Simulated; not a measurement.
# GeBr5: what a guessed cell relaxes into, part 2 of 4

The task: take a trial cell of GeBr5 to zero force and stress.

DFT PBE, scalar-relativistic, plane waves, PAW. Earlier steps stand in the parts before.

## (3) A loose first relaxation

Edit input.yaml of step 2 so:

```diff
@@ -25 +25,6 @@
   eigenvalues: true
+relax:
+  adjacent_minimum: "off"
+  f_tol: 0.04
+  max_steps: 70
+  cell: { stress_tol: 0.4 }
```

Started as:

```
$ dft run input.yaml --threads 1 --pin off --max-ram 2560MiB --backend cpu --events-out ev --progress --plain --runs-dir out
```

Log:

```text
Warning: RAYON_NUM_THREADS=1 ignored (pool sized by the plan → 1); use --threads N
Engine: dft, x86_64-unknown-linux-gnu
[... 4 set-up lines as earlier in the session ...]
  parameter kappa = 0.804
  parameter beta = 0.06672455060314922
  exchange = pbe_x(kappa = kappa, mu = beta*pi^2/3)
  correlation = pbe_c(beta = beta)
Crystal: 6 atoms, lattice volume = 205.043 Å³
Basis set: ecut = 420 eV, 3963 PW (Γ), exchange–correlation on 100×100×100 points (8 copies of the dense FFT grid, shifted against one another)
Bands: 31, of which v1, the nominal top of the filled ones, is band 25 counted from 1 (24 counted from 0)
[... 2 set-up lines as earlier in the session ...]
k-points: 6 of 27
Non-local potential: Ge, projectors of the file, l = 0: 2, l = 1: 2, l = 2: 3, l = 3: 1
Non-local potential: Br, projectors of the file, l = 0: 2, l = 1: 2, l = 2: 2
PAW form: soft (Blöchl's): semilocal exchange-correlation on the pseudo side does not see the compensation charge
PAW one-centre angular grid: Ge, 590 points (default); XC on 64 Gauss nodes
PAW one-centre angular grid: Br, 110 points (default); XC on 64 Gauss nodes
Initial density: superposition of atomic densities (neutral atoms: chi_scale 0, normalization atom), corrected by the library's trained network
Initial wavefunctions: pseudopotential atomic-orbital guess
Functional: x = pbe(κ = 0.804, μ = 0.2195149727645171), c = pbe(β = 0.06672455060314922)
SCF iter   1: F=—  HF=-18201.655011 eV  |F-HF|=—  |Δ(HF+E_count)|=         —  Δρ=1.13e-2  dr2=9.70e-1  ethr=1.77e-3  ⟨swp⟩=10.0  Hψ=1075  notcnv=0
preconditioner: auto → LDOS  [metal: Δε(μ)=0.048 eV  Ē_g=9.194 eV  σ=0.100 eV  W_gap=0.26  n_scr=34 (ndim 8)  ℏωp=15.3 eV  f_vac=0.265  D(μ)=12.64/eV (n_scr^D=126)  β→1.0]
SCF iter   2: F=—  HF=-18201.585505 eV  |F-HF|=—  |Δ(HF+E_count)|=   6.95e-2  Δρ=5.34e-3  dr2=6.94e-2  ethr=1.77e-3  ⟨swp⟩=2.0  Hψ=254  notcnv=0  defer=7
SCF iter   3: F=—  HF=-18201.583828 eV  |F-HF|=—  |Δ(HF+E_count)|=   1.68e-3  Δρ=2.09e-3  dr2=2.92e-2  ethr=1.42e-4  ⟨swp⟩=2.0  Hψ=295  notcnv=0  defer=7
SCF iter   4: F=—  HF=-18201.582281 eV  |F-HF|=—  |Δ(HF+E_count)|=   1.55e-3  Δρ=4.70e-4  dr2=1.25e-3  ethr=5.96e-5  ⟨swp⟩=1.2  Hψ=180  notcnv=0  defer=7
SCF iter   5: F=—  HF=-18201.582262 eV  |F-HF|=—  |Δ(HF+E_count)|=   1.94e-5  Δρ=1.65e-4  dr2=7.14e-5  ethr=2.56e-6  ⟨swp⟩=2.0  Hψ=326  notcnv=0  defer=7
SCF iter   6: F=—  HF=-18201.582334 eV  |F-HF|=—  |Δ(HF+E_count)|=   7.19e-5  Δρ=5.75e-5  dr2=1.20e-5  ethr=1.46e-7  ⟨swp⟩=2.0  Hψ=329  notcnv=0  defer=7
SCF iter   7: F=—  HF=-18201.582335 eV  |F-HF|=—  |Δ(HF+E_count)|=   1.20e-6  Δρ=2.55e-5  dr2=2.95e-6  ethr=2.44e-8  ⟨swp⟩=2.0  Hψ=328  notcnv=0  defer=7
SCF iter   8: F=—  HF=-18201.582334 eV  |F-HF|=—  |Δ(HF+E_count)|=   3.79e-7  Δρ=1.25e-5  dr2=1.11e-6  ethr=6.02e-9  ⟨swp⟩=2.3  Hψ=317  notcnv=0  defer=7
SCF iter   9: F=—  HF=-18201.582334 eV  |F-HF|=—  |Δ(HF+E_count)|=   1.91e-7  Δρ=7.75e-6  dr2=2.23e-7  ethr=2.27e-9  ⟨swp⟩=2.0  Hψ=238  notcnv=0  defer=7
SCF iter  10: F=-18201.582334 eV  HF=-18201.582334 eV  |F-HF|=3.84e-8  |Δ(HF+E_count)|=   4.36e-8  Δρ=2.99e-6  dr2=4.96e-8  ethr=2.04e-10  ⟨swp⟩=11.5  Hψ=865  notcnv=0
SCF 1 converged in 10 iterations: F = -18201.582334 eV  dr2 = 4.96e-8
relax step   1: F+E_penalty+E_count = -18201.58233421 eV  Δ(F+E_penalty+E_count) = +0.000e0 eV  max|allowed force component| = 7.729e0 eV/Å  Δτ_max = 0.0000 Å  P = +18.656 GPa  Ω = 205.043 Å³  (10 SCF iters, dr2 threshold 1.00e-7 eV, accepted)
Crystal: 6 atoms, lattice volume = 219.513 Å³
Basis set: ecut = 420 eV, 4323 PW (Γ), exchange–correlation on 100×100×100 points (8 copies of the dense FFT grid, shifted against one another)
Initial density: handed on by an earlier stage of this run
Initial wavefunctions: those handed on with the density
SCF iter   1: F=—  HF=-18206.083033 eV  |F-HF|=—  |Δ(HF+E_count)|=         —  Δρ=2.30e-2  dr2=4.90e0  ethr=3.10e-3  ⟨swp⟩=9.7  Hψ=871  notcnv=0
preconditioner: auto → LDOS  [insulator: Δε(μ)=0.180 eV  Ē_g=8.748 eV  σ=0.100 eV  W_gap=0.69  n_scr=34 (ndim 8)  ℏωp=14.8 eV  f_vac=0.254  D(μ)=4.94/eV (n_scr^D=34)  ε∞_Penn≈3.9  β→1.0]
SCF iter   2: F=—  HF=-18207.604332 eV  |F-HF|=—  |Δ(HF+E_count)|=    1.52e0  Δρ=4.21e-2  dr2=1.73e1  ethr=3.10e-3  ⟨swp⟩=4.0  Hψ=456  notcnv=0  defer=9  recentre
SCF iter   3: F=—  HF=-18205.242026 eV  |F-HF|=—  |Δ(HF+E_count)|=    2.36e0  Δρ=1.05e-2  dr2=1.06e0  ethr=3.10e-3  ⟨swp⟩=3.0  Hψ=371  notcnv=0  defer=10
SCF iter   4: F=—  HF=-18205.199796 eV  |F-HF|=—  |Δ(HF+E_count)|=   4.22e-2  Δρ=9.61e-3  dr2=6.55e-1  ethr=2.16e-3  ⟨swp⟩=2.3  Hψ=254  notcnv=0  defer=6
SCF iter   5: F=—  HF=-18205.166230 eV  |F-HF|=—  |Δ(HF+E_count)|=   3.36e-2  Δρ=5.05e-3  dr2=1.82e-1  ethr=1.34e-3  ⟨swp⟩=1.2  Hψ=181  notcnv=0  defer=6
SCF iter   6: F=—  HF=-18205.153586 eV  |F-HF|=—  |Δ(HF+E_count)|=   1.26e-2  Δρ=8.04e-4  dr2=3.54e-3  ethr=3.72e-4  ⟨swp⟩=1.5  Hψ=183  notcnv=0  defer=6
SCF iter   7: F=—  HF=-18205.153223 eV  |F-HF|=—  |Δ(HF+E_count)|=   3.63e-4  Δρ=2.65e-4  dr2=6.51e-4  ethr=7.22e-6  ⟨swp⟩=1.5  Hψ=197  notcnv=0  defer=6
SCF iter   8: F=—  HF=-18205.153175 eV  |F-HF|=—  |Δ(HF+E_count)|=   4.83e-5  Δρ=1.12e-4  dr2=1.07e-4  ethr=1.33e-6  ⟨swp⟩=1.3  Hψ=183  notcnv=0  defer=6
SCF iter   9: F=—  HF=-18205.153188 eV  |F-HF|=—  |Δ(HF+E_count)|=   1.32e-5  Δρ=6.10e-5  dr2=1.68e-5  ethr=2.18e-7  ⟨swp⟩=2.0  Hψ=224  notcnv=0  defer=6
SCF iter  10: F=—  HF=-18205.153185 eV  |F-HF|=—  |Δ(HF+E_count)|=   3.06e-6  Δρ=1.46e-5  dr2=1.47e-6  ethr=3.44e-8  ⟨swp⟩=2.0  Hψ=269  notcnv=0  defer=6
SCF iter  11: F=-18205.153185 eV  HF=-18205.153185 eV  |F-HF|=1.45e-8  |Δ(HF+E_count)|=   3.66e-8  Δρ=3.21e-6  dr2=3.79e-8  ethr=1.22e-9  ⟨swp⟩=12.0  Hψ=807  notcnv=0
SCF 2 converged in 11 iterations: F = -18205.153185 eV  dr2 = 3.79e-8
relax step   2: F+E_penalty+E_count = -18205.15318464 eV  Δ(F+E_penalty+E_count) = -3.571e0 eV  max|allowed force component| = 4.303e0 eV/Å  Δτ_max = 0.1964 Å  P = +9.971 GPa  Ω = 219.513 Å³  energy of the carried Pulay correction = -1.222e-3 eV  (11 SCF iters, dr2 threshold 6.00e-7 eV, accepted)
Crystal: 6 atoms, lattice volume = 232.598 Å³
Basis set: ecut = 420 eV, 4587 PW (Γ), exchange–correlation on 100×100×100 points (8 copies of the dense FFT grid, shifted against one another)
SCF iter   1: F=—  HF=-18207.654175 eV  |F-HF|=—  |Δ(HF+E_count)|=         —  Δρ=1.84e-2  dr2=2.73e0  ethr=3.10e-3  ⟨swp⟩=9.0  Hψ=822  notcnv=0
preconditioner: auto → LDOS  [insulator: Δε(μ)=0.261 eV  Ē_g=9.204 eV  σ=0.100 eV  W_gap=0.83  n_scr=34 (ndim 8)  ℏωp=15.2 eV  f_vac=0.265  D(μ)=4.16/eV (n_scr^D=20)  ε∞_Penn≈3.7  β→1.0]
SCF iter   2: F=—  HF=-18214.052879 eV  |F-HF|=—  |Δ(HF+E_count)|=    6.40e0  Δρ=7.05e-2  dr2=5.19e1  ethr=3.10e-3  ⟨swp⟩=4.5  Hψ=521  notcnv=0  defer=10  recentre
SCF iter   3: F=—  HF=-18207.192497 eV  |F-HF|=—  |Δ(HF+E_count)|=    6.86e0  Δρ=1.05e-2  dr2=1.02e0  ethr=3.10e-3  ⟨swp⟩=4.0  Hψ=471  notcnv=0  defer=4
SCF iter   4: F=—  HF=-18207.143175 eV  |F-HF|=—  |Δ(HF+E_count)|=   4.93e-2  Δρ=1.25e-2  dr2=1.19e0  ethr=2.08e-3  ⟨swp⟩=2.5  Hψ=278  notcnv=0  defer=6
SCF iter   5: F=—  HF=-18207.093401 eV  |F-HF|=—  |Δ(HF+E_count)|=   4.98e-2  Δρ=6.94e-3  dr2=3.83e-1  ethr=2.08e-3  ⟨swp⟩=1.0  Hψ=198  notcnv=0  defer=6
SCF iter   6: F=—  HF=-18207.071696 eV  |F-HF|=—  |Δ(HF+E_count)|=   2.17e-2  Δρ=1.95e-3  dr2=3.11e-2  ethr=7.81e-4  ⟨swp⟩=1.0  Hψ=180  notcnv=0  defer=6
SCF iter   7: F=—  HF=-18207.070024 eV  |F-HF|=—  |Δ(HF+E_count)|=   1.67e-3  Δρ=9.13e-4  dr2=7.46e-3  ethr=6.35e-5  ⟨swp⟩=1.5  Hψ=183  notcnv=0  defer=6
SCF iter   8: F=—  HF=-18207.069575 eV  |F-HF|=—  |Δ(HF+E_count)|=   4.49e-4  Δρ=4.14e-4  dr2=1.63e-3  ethr=1.52e-5  ⟨swp⟩=1.5  Hψ=183  notcnv=0  defer=6
SCF iter   9: F=—  HF=-18207.069458 eV  |F-HF|=—  |Δ(HF+E_count)|=   1.17e-4  Δρ=7.28e-5  dr2=1.68e-5  ethr=3.33e-6  ⟨swp⟩=1.3  Hψ=182  notcnv=0  defer=6
SCF iter  10: F=—  HF=-18207.069462 eV  |F-HF|=—  |Δ(HF+E_count)|=   3.67e-6  Δρ=1.95e-5  dr2=7.14e-7  ethr=3.42e-8  ⟨swp⟩=2.7  Hψ=324  notcnv=0  defer=6
SCF iter  11: F=—  HF=-18207.069461 eV  |F-HF|=—  |Δ(HF+E_count)|=   3.99e-7  Δρ=1.08e-5  dr2=7.49e-7  ethr=1.22e-9  ⟨swp⟩=12.0  Hψ=868  notcnv=0
SCF iter  12: F=-18207.069461 eV  HF=-18207.069461 eV  |F-HF|=1.46e-8  |Δ(HF+E_count)|=   9.00e-8  Δρ=1.98e-6  dr2=1.24e-8  ethr=1.22e-9  ⟨swp⟩=3.0  Hψ=602  notcnv=0
SCF 3 converged in 12 iterations: F = -18207.069461 eV  dr2 = 1.24e-8
relax step   3: F+E_penalty+E_count = -18207.06946119 eV  Δ(F+E_penalty+E_count) = -1.916e0 eV  max|allowed force component| = 2.235e0 eV/Å  Δτ_max = 0.1956 Å  P = +5.285 GPa  Ω = 232.598 Å³  energy of the carried Pulay correction = -2.257e-3 eV  (12 SCF iters, dr2 threshold 6.00e-7 eV, accepted)
[... from here on, the SCF cycles and remarks between the steps are left out ...]
relax step   4: F+E_penalty+E_count = -18208.18865289 eV  Δ(F+E_penalty+E_count) = -1.119e0 eV  max|allowed force component| = 7.070e-1 eV/Å  Δτ_max = 0.1938 Å  P = +2.621 GPa  Ω = 247.673 Å³  energy of the carried Pulay correction = -3.377e-3 eV  (10 SCF iters, dr2 threshold 6.00e-7 eV, accepted)
relax step   5: F+E_penalty+E_count = -18208.62384406 eV  Δ(F+E_penalty+E_count) = -4.352e-1 eV  max|allowed force component| = 2.995e-1 eV/Å  Δτ_max = 0.0885 Å  P = +1.576 GPa  Ω = 258.268 Å³  energy of the carried Pulay correction = -4.121e-3 eV  (9 SCF iters, dr2 threshold 6.00e-7 eV, accepted)
relax step   6: F+E_penalty+E_count = -18208.96759965 eV  Δ(F+E_penalty+E_count) = -3.438e-1 eV  max|allowed force component| = 7.870e-2 eV/Å  Δτ_max = 0.0352 Å  P = +0.899 GPa  Ω = 261.495 Å³  energy of the carried Pulay correction = -4.341e-3 eV  (8 SCF iters, dr2 threshold 6.00e-7 eV, accepted)
relax step   7: F+E_penalty+E_count = -18209.20218799 eV  Δ(F+E_penalty+E_count) = -2.346e-1 eV  max|allowed force component| = 2.035e-1 eV/Å  Δτ_max = 0.0408 Å  P = +0.491 GPa  Ω = 263.320 Å³  energy of the carried Pulay correction = -4.464e-3 eV  (7 SCF iters, dr2 threshold 6.00e-7 eV, accepted)
relax step   8: F+E_penalty+E_count = -18209.28656232 eV  Δ(F+E_penalty+E_count) = -8.437e-2 eV  max|allowed force component| = 1.276e-1 eV/Å  Δτ_max = 0.0242 Å  P = -0.202 GPa  Ω = 267.114 Å³  energy of the carried Pulay correction = -4.717e-3 eV  (9 SCF iters, dr2 threshold 6.00e-7 eV, accepted)
relax step   9: F+E_penalty+E_count = -18209.28824646 eV  Δ(F+E_penalty+E_count) = -1.684e-3 eV  max|allowed force component| = 1.468e-2 eV/Å  Δτ_max = 0.0034 Å  P = -0.060 GPa  Ω = 265.894 Å³  energy of the carried Pulay correction = -4.636e-3 eV  (6 SCF iters, dr2 threshold 6.00e-7 eV, accepted)
relax step  10: F+E_penalty+E_count = -18209.48006180 eV  Δ(F+E_penalty+E_count) = -1.918e-1 eV  max|allowed force component| = 4.273e-3 eV/Å  Δτ_max = 0.0000 Å  P = +0.817 GPa  Ω = 265.894 Å³  stress off target by 2.20e0 GPa  SCF on the basis re-selected at this cell (its energy is not comparable with the rows above)  (9 SCF iters)
relax step  11: F+E_penalty+E_count = -18209.57451069 eV  Δ(F+E_penalty+E_count) = -9.445e-2 eV  max|allowed force component| = 1.584e-2 eV/Å  Δτ_max = 0.0276 Å  P = +0.469 GPa  Ω = 274.112 Å³  energy of the carried Pulay correction = -5.475e-4 eV  (7 SCF iters, dr2 threshold 6.00e-7 eV, accepted)
relax step  12: F+E_penalty+E_count = -18209.63035593 eV  Δ(F+E_penalty+E_count) = -5.585e-2 eV  max|allowed force component| = 3.160e-2 eV/Å  Δτ_max = 0.0308 Å  P = +0.201 GPa  Ω = 283.947 Å³  energy of the carried Pulay correction = -1.372e-3 eV  (7 SCF iters, dr2 threshold 6.00e-7 eV, accepted)
relax step  13: F+E_penalty+E_count = -18209.64982429 eV  Δ(F+E_penalty+E_count) = -1.947e-2 eV  max|allowed force component| = 2.387e-3 eV/Å  Δτ_max = 0.0308 Å  P = +0.042 GPa  Ω = 294.069 Å³  energy of the carried Pulay correction = -2.457e-3 eV  (7 SCF iters, dr2 threshold 6.00e-7 eV, accepted)
Basis set: ecut = 420 eV, 5719 PW (Γ), exchange–correlation on 144×144×144 points (8 copies of the dense FFT grid, shifted against one another)
iter 1 solved again at ethr=1.04e-5 eV; its pass at ethr=3.10e-3 eV (dr2=5.08e-3 eV) is discarded
SCF iter   1: F=—  HF=-18209.613352 eV  |F-HF|=—  |Δ(HF+E_count)|=         —  Δρ=1.13e-3  dr2=5.12e-3  ethr=1.04e-5  ⟨swp⟩=3.0  Hψ=1292  notcnv=0
preconditioner: auto → LDOS  [insulator: Δε(μ)=0.763 eV  Ē_g=8.603 eV  σ=0.100 eV  W_gap=0.61  n_scr=34 (ndim 8)  ℏωp=13.5 eV  f_vac=0.332  D(μ)=13.08/eV (n_scr^D=110)  ε∞_Penn≈3.5  β→1.0]
SCF iter   2: F=—  HF=-18209.653374 eV  |F-HF|=—  |Δ(HF+E_count)|=   4.00e-2  Δρ=4.54e-4  dr2=1.71e-3  ethr=1.04e-5  ⟨swp⟩=2.0  Hψ=312  notcnv=0
SCF iter   3: F=—  HF=-18209.652686 eV  |F-HF|=—  |Δ(HF+E_count)|=   6.87e-4  Δρ=2.76e-4  dr2=6.88e-4  ethr=3.48e-6  ⟨swp⟩=2.0  Hψ=222  notcnv=0
SCF iter   4: F=—  HF=-18209.653128 eV  |F-HF|=—  |Δ(HF+E_count)|=   4.41e-4  Δρ=1.85e-4  dr2=3.22e-4  ethr=1.40e-6  ⟨swp⟩=1.0  Hψ=186  notcnv=0
SCF iter   5: F=—  HF=-18209.653238 eV  |F-HF|=—  |Δ(HF+E_count)|=   1.11e-4  Δρ=6.80e-5  dr2=4.29e-5  ethr=6.56e-7  ⟨swp⟩=1.0  Hψ=186  notcnv=0
SCF iter   6: F=—  HF=-18209.653243 eV  |F-HF|=—  |Δ(HF+E_count)|=   4.95e-6  Δρ=1.73e-5  dr2=2.80e-6  ethr=8.76e-8  ⟨swp⟩=1.0  Hψ=186  notcnv=0
SCF iter   7: F=—  HF=-18209.653340 eV  |F-HF|=—  |Δ(HF+E_count)|=   9.63e-5  Δρ=1.07e-5  dr2=1.07e-6  ethr=5.71e-9  ⟨swp⟩=1.7  Hψ=192  notcnv=0
SCF iter   8: F=—  HF=-18209.653340 eV  |F-HF|=—  |Δ(HF+E_count)|=   3.96e-7  Δρ=7.03e-6  dr2=4.42e-7  ethr=2.18e-9  ⟨swp⟩=1.0  Hψ=186  notcnv=0
SCF iter   9: F=—  HF=-18209.653340 eV  |F-HF|=—  |Δ(HF+E_count)|=   7.98e-8  Δρ=1.89e-6  dr2=3.23e-8  ethr=9.01e-10  ⟨swp⟩=1.2  Hψ=187  notcnv=0
SCF iter  10: F=-18209.653340 eV  HF=-18209.653340 eV  |F-HF|=5.93e-10  |Δ(HF+E_count)|=   1.08e-9  Δρ=3.37e-7  dr2=6.25e-10  ethr=7.84e-12  ⟨swp⟩=5.3  Hψ=882  notcnv=0
SCF 14 converged in 10 iterations: F = -18209.653340 eV  dr2 = 6.25e-10
relax step  14: F+E_penalty+E_count = -18209.65334002 eV  Δ(F+E_penalty+E_count) = -3.516e-3 eV  max|allowed force component| = 2.128e-3 eV/Å  Δτ_max = 0.0000 Å  P = +0.051 GPa  Ω = 294.069 Å³  stress off target by 1.57e-1 GPa  SCF on the basis re-selected at this cell (its energy is not comparable with the rows above)  (10 SCF iters)
basis re-selected at this cell: Δ(F+E_penalty+E_count) = -3.516e-3 eV, ΔP = +0.010 GPa vs the last step (what re-selecting the basis moved, of the pressure what is left beyond the Pulay correction that the steps carried, after the strain that the cell walked since its last selection, with what the two solves' SCF thresholds leave and, on support functions, any second-order correction that the steps lacked; it is no measure of the basis error at this ecutwfc). The dense FFT grid was sized anew with the basis: this SCF ran on 72×72×72 points, the steps before it on 60×60×60, so part of this shift can come from that change (see relax.cell in the input reference). This SCF's stress stands 1.57e-1 GPa from its target on what of the cell is left free (relax.cell.stress_tol is 4.00e-1 GPa) and its largest allowed force component is 2.13e-3 eV/Å (relax.f_tol is 4.00e-2 eV/Å): within both
SCF converged after 10 iterations
Free energy (F): -18209.653340 eV
Harris-Foulkes:  -18209.653340 eV  (|F-HF|=5.93e-10)
Internal energy: -18209.589965 eV  (E = F + TS)
E sigma→0 (E₀):  -18209.621652 eV
Entropy (-TS):   -0.063375 eV (-10.563 meV/atom)
Fermi energy:    0.477131 eV
--- Per-component energies (eV) ---
  E_band       = -485.271621
  E_kinetic    = 765.928499
  E_local      = -5745.930449  (includes V_loc(G=0)·N_el)
  E_nonlocal   = 762.757790
  E_hartree    = 2330.453970
  E_xc         = -1388.695485
  E_vxc        = -570.041210  (∫ρ·V_xc dr)
  E_paw        = -13247.133304  (= ΣΔE_a)
  E_vpaw       = -358.894651  (= ΣTr[D̂ρ^β])
  E_aug_tail   = 0.000360  (compensation charges beyond the density's cutoff)
  E_ewald      = -1686.971346
  E_smearing   = -0.063375  (= −TS)
  E_closure    = 0.000000  (closes the sum)
  Σ components = -18209.653340   (vs F -18209.653340, Δ=0.00e0)
--- Forces (eV/Å), atoms counted from 1 ---
  atom   1  Ge    -0.00000000    -0.00000000    -0.00000000
  atom   2  Br     0.00000000    -0.00000000     0.00212824
  atom   3  Br    -0.00000000     0.00000000    -0.00212824
  atom   4  Br    -0.00000000     0.00000000     0.00000000
  atom   5  Br     0.00000000     0.00000000     0.00000000
  atom   6  Br    -0.00000000     0.00000000     0.00000000
  max |Σ_I F_I| component: 8.67e-19 eV/Å
--- Stress (GPa, compression-positive) ---
       -0.001993      -0.000000      -0.000000
       -0.000000      -0.001993      -0.000000
       -0.000000      -0.000000       0.157405
  P = ⅓ Tr σ = 0.0511 GPa (0.511 kbar)
--- Band table (eV; the first three rows and the last of 6) ---
  k-point 0: bands = ["-26.0619", "-26.0461", "-26.0461", "-26.0014", "-26.0014", "-15.9446", "-15.2463", "-13.7653", "-13.7653", "-13.2635", "-7.7216", "-4.9773", "-4.8506", "-4.7690", "-4.7690", "-3.1775", "-2.8781", "-2.8781", "-1.3440", "-1.3440", "-0.9294", "-0.9294", "-0.3949", "0.5648", "0.5648", "0.8592", "1.5938", "3.8079", "3.8079", "4.2606", "6.3792"]
  k-point 1: bands = ["-26.0618", "-26.0461", "-26.0461", "-26.0014", "-26.0013", "-15.9407", "-14.9728", "-14.1573", "-13.7909", "-13.2567", "-8.2168", "-4.8856", "-4.2091", "-4.0220", "-3.1196", "-2.9527", "-2.8979", "-2.7663", "-1.8553", "-1.5976", "-1.3690", "-0.9890", "-0.9313", "-0.8416", "0.4926", "0.5931", "1.4700", "1.5212", "3.2464", "5.0970", "6.6064"]
  k-point 2: bands = ["-26.0618", "-26.0461", "-26.0461", "-26.0014", "-26.0013", "-15.9394", "-14.9770", "-14.1556", "-13.7909", "-13.2543", "-8.2168", "-4.9552", "-4.1576", "-4.0227", "-3.1296", "-2.9571", "-2.8575", "-2.7043", "-1.7750", "-1.6408", "-1.5456", "-0.9725", "-0.9294", "-0.7316", "0.4946", "0.5781", "1.3867", "1.5018", "3.2455", "5.1851", "6.6577"]
  k-point 5: bands = ["-26.0618", "-26.0461", "-26.0461", "-26.0014", "-26.0013", "-15.9380", "-14.9814", "-14.1534", "-13.7909", "-13.2522", "-8.2168", "-5.0131", "-4.1324", "-4.0208", "-3.1094", "-2.9560", "-2.8676", "-2.5290", "-1.9800", "-1.6070", "-1.5619", "-0.9812", "-0.8360", "-0.7401", "0.4939", "0.5902", "1.2847", "1.4977", "3.2459", "5.5563", "6.1223"]
--- Relaxed structure (12 steps of the walk, 12 accepted, 2 SCFs on fresh bases) ---
  F+E_penalty+E_count = -18209.65334002 eV   max|allowed force component| = 2.128e-3 eV/Å   (the final SCF, on the basis selected at the relaxed cell)
  cell:  # Å, volume = 294.0686 Å³
    - [3.067353041560613, 1.7709371018507918, 9.022574907618658]
    - [-3.067353041560613, 1.7709371018507918, 9.022574907618658]
    - [-1.9010387395349754e-33, -3.5418742108831194, 9.022574906209078]
  atoms:
    - { symbol: Ge, position: [-6.136694285575332e-20, -6.136694285575306e-20, -6.136694352885533e-20] }
    - { symbol: Br, position: [0.5429230164594554, 0.5429230164594554, 0.5429230164594556] }
    - { symbol: Br, position: [0.4570769835405444, 0.4570769835405444, 0.45707698354054455] }
    - { symbol: Br, position: [0.49999999999999994, 0.49999999999999994, 0.0] }
    - { symbol: Br, position: [0.0, 0.5, 0.5000000000000001] }
    - { symbol: Br, position: [0.5, 0.0, 0.5000000000000001] }
```

Run time: 26 s. Hardware: 1 thread of AMD EPYC 9R45 (Zen 5), shared host; peak memory 0.72 GiB.

Step by step:

| step | E - E(step 1) (eV/cell) | largest force component (eV/Å) | pressure (GPa) | volume (Å³) |
| --- | --- | --- | --- | --- |
| 1 | 0.0000 | 7.7292 | 18.66 | 205.04 |
| 2 | -3.5709 | 4.3027 | 9.97 | 219.51 |
| 3 | -5.4871 | 2.2345 | 5.29 | 232.60 |
| 4 | -6.6063 | 0.7070 | 2.62 | 247.67 |
| 5 | -7.0415 | 0.2995 | 1.58 | 258.27 |
| 6 | -7.3853 | 0.0787 | 0.90 | 261.50 |
| 7 | -7.6199 | 0.2035 | 0.49 | 263.32 |
| 8 | -7.7042 | 0.1276 | -0.20 | 267.11 |
| 9 | -7.7059 | 0.0147 | -0.06 | 265.89 |
| 10 | -7.8977 | 0.0043 | 0.82 | 265.89 |
| 11 | -7.9922 | 0.0158 | 0.47 | 274.11 |
| 12 | -8.0480 | 0.0316 | 0.20 | 283.95 |
| 13 | -8.0675 | 0.0024 | 0.04 | 294.07 |
| 14 | -8.0710 | 0.0021 | 0.05 | 294.07 |

Step 1 is the start. Steps 10, 14 each repeat the geometry before them on a plane-wave basis chosen anew, so the energy can jump there without any move.

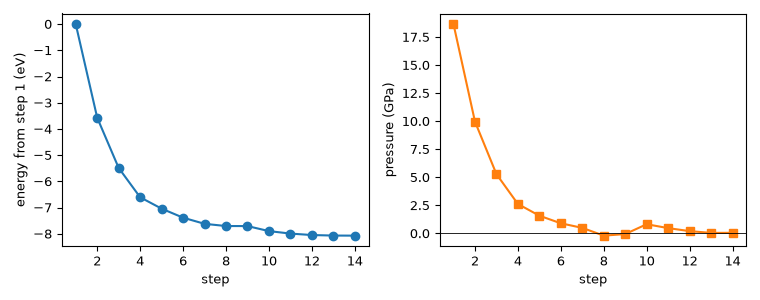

Energy and pressure along the relaxation.

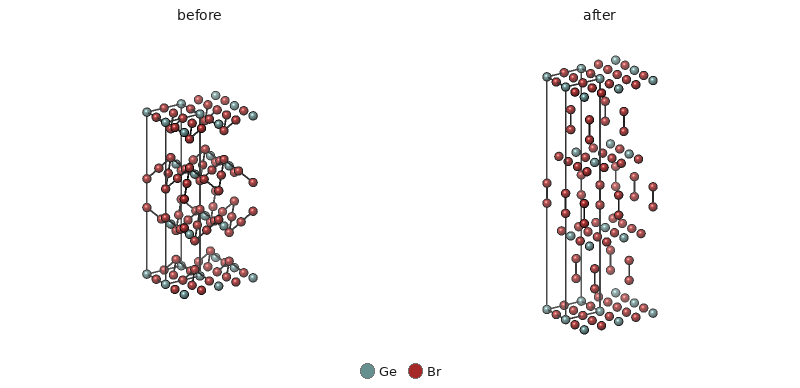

The structure before (left) and after (right) the relaxation, drawn at the same scale.

Lengths and angles in the start's conventional setting:

|  | before | after | change |
| --- | --- | --- | --- |
| a (Å) | 6.139 | 6.135 | -0.1 % |
| b (Å) | 6.139 | 6.135 | -0.1 % |
| c (Å) | 18.845 | 27.068 | +43.6 % |
| volume (Å³/atom) | 34.17 | 49.01 | +43.4 % |
| shortest distance (Å) | 2.299 | 2.324 | +1.1 % |
| space group (0.01 Å) | R-3m | R-3m | same |

The end holds layers, chains or molecules that no bond joins, and this functional has no dispersion term, so the space between them comes out too large.

The run keeps the 12 symmetry operations of the start, so it could not have lowered the symmetry.

(Part 2 of 4 ends here.)
